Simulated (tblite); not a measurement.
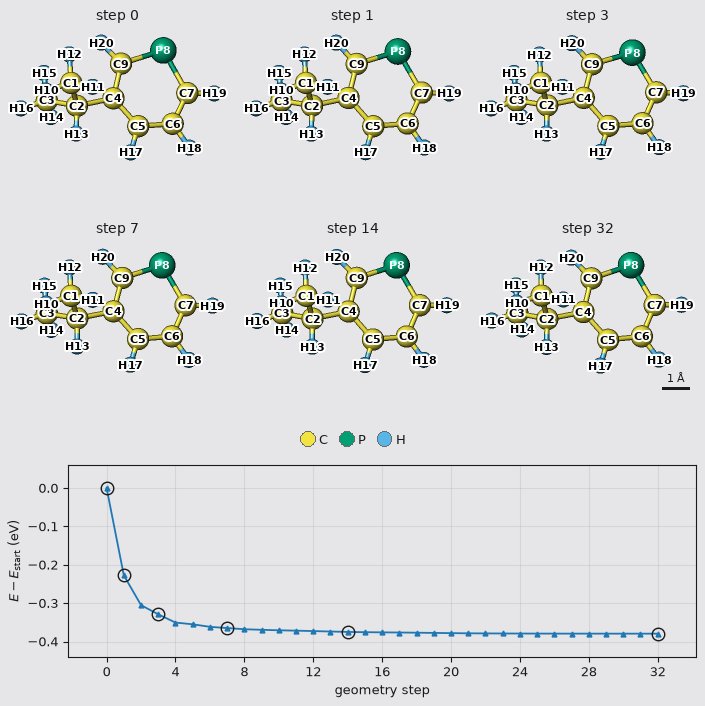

Frames of a relaxation of C8H11P, marked on the history of the run. Style: ball-and-stick. Shown at a tilt.

Method: tblite 0.8.0, GFN2-xTB geometry optimisation, gas phase. 

Question: What happens along the run?

Answer: Over 32 geometry steps the energy falls by 0.380 eV. The largest move after the best rigid fit is that of P8, 0.12 Å. Largest moves by element: P 0.12 Å, H 0.12 Å, C 0.11 Å. Among the contacts that change: P8–C9 1.837 → 1.731 Å, C7–P8 1.834 → 1.733 Å, C4–C9 1.416 → 1.384 Å, C2–C4 1.535 → 1.513 Å. Bond angles that change, for instance: C2–C3–H15 113.4° → 111.0°, C4–C9–H20 120.4° → 118.3°, C6–C5–H17 116.1° → 118.1°. The run took 0.25 s on 1 thread of Arm Neoverse V1, on a shared host. From step 0 to 1: P8 moves most (0.05 Å), energy −0.227 eV. From step 1 to 3: P8 moves most (0.05 Å), energy −0.102 eV. From step 3 to 7: H19 moves most (0.04 Å), energy −0.036 eV. From step 7 to 14: H20 moves most (0.04 Å), energy −0.010 eV. From step 14 to 32: H20 moves most (0.04 Å), energy −0.005 eV.

```csv
step,"E − E(0), eV"
0,0.0000
1,-0.2275
2,-0.3052
3,-0.3291
4,-0.3506
5,-0.3551
6,-0.3617
7,-0.3648
8,-0.3679
9,-0.3695
10,-0.3707
11,-0.3716
12,-0.3727
13,-0.3739
15,-0.3756
16,-0.3761
17,-0.3765
18,-0.3770
19,-0.3775
20,-0.3781
22,-0.3788
23,-0.3790
24,-0.3792
25,-0.3793
26,-0.3794
27,-0.3794
29,-0.3795
30,-0.3795
31,-0.3795
32,-0.3795
```
